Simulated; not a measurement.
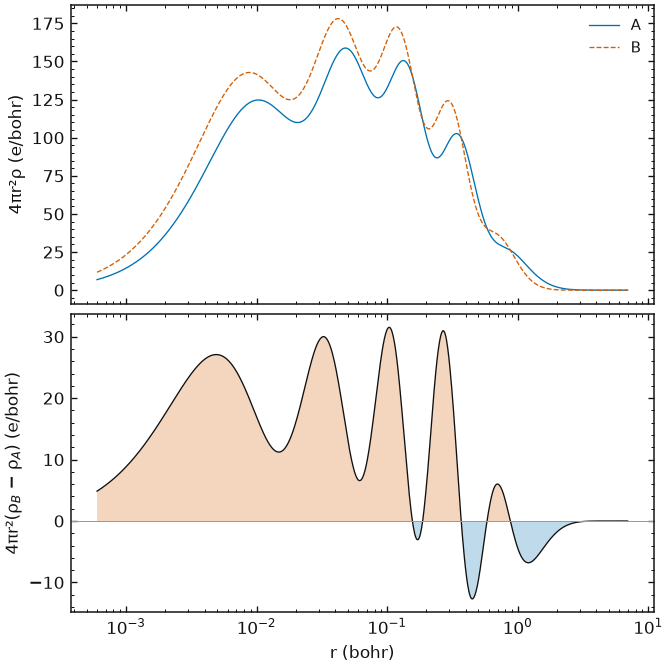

Two nuclei with the same 79 electrons, [Xe] 4f14 5d10 6s1, were computed: Po⁵⁺; U¹³⁺. The calculation used the in-house radial solver at this level: Dirac Kohn-Sham, PBE, spin-unpolarised, spherical densities, point nucleus.

The plot shows both radial densities and the radial density of run B less that of run A; on the logarithmic r axis, areas aren't charges.

**Assign A and B and describe the change of the density.**

A is Po⁵⁺; B is U¹³⁺. B holds 7.4 electrons more than A where the difference is positive (most at r = 0.10 bohr) and 7.4 electrons fewer where it is negative (most at r = 0.45 bohr), with no net change. The larger nuclear charge draws every shell in.

Cost: of two timed runs behind this, the shorter needed 0.21 s of wall time and the longer 0.22 s, on one thread (processor not recorded).
